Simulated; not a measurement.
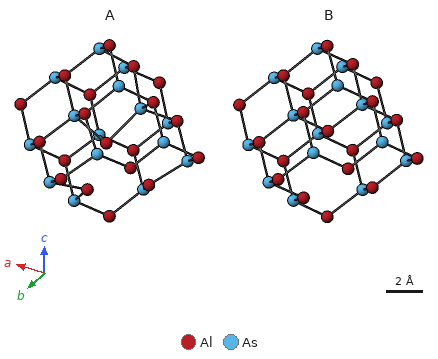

Two geometries of a defect cell of composition Al$_{32}$As$_{31}$ (cell charge −2), drawn at one scale. One is the start of a relaxation, the other its converged end. Style: ball-and-stick. Shown: the atoms within 5.8 Å of the atom that moves most (axes of the cell of the calculation (origin shifted)), from a free direction.

These are results of DFT, PBEsol, PAW, plane waves, not measurements. Set-up: plane-wave cutoff 420 eV; k-point mesh 1 × 1 × 1; mesh shifted by (0.25, 0.25, 0.25); collinear spin; atoms relaxed in a fixed cell; force threshold 0.03 eV/Å; at most 80 steps.

Which of the two is the end point?

Answer. Structure A is the relaxed one. After 9 accepted moves (10 points after the start) the energy has fallen by 2.093 eV per cell of the calculation. Largest force component: 0.9 eV/Å at the start, 0.027 eV/Å at the end. 1 step only repeated the SCF at the same geometry. The atom that moves furthest is an Al atom (0.76 Å along [−1 3 −2]). By element the largest moves are Al 0.76 Å, As 0.26 Å. The cell doesn't change. Some distances before and after: Al–As 2.447 → 2.730 Å, Al–As 2.463 → 2.627 Å, Al–As 2.480 → 2.644 Å, Al–As 2.429 → 2.537 Å. Among the angles between lasting bonds that change: As–Al–As 109.8° → 88.8°, Al–As–Al 109.5° → 126.3°, Al–As–Al 108.7° → 124.5°.

Limits of the set-up: the cell is charged, on a uniform background, and energies carry no finite-size correction.

The run behind this (63 atoms in its input, 2 SCF iterations) took 23 s of wall time on one NVIDIA GB300 GPU, with 8 threads of Arm Neoverse V2. Launch command: `dft run in.yaml --threads 8 --pin off --max-ram 118750MiB --runs-dir r --events-out ev --progress --plain --backend cuda --devices 0,`. The host was shared, so the time is rough. The program was a development build.
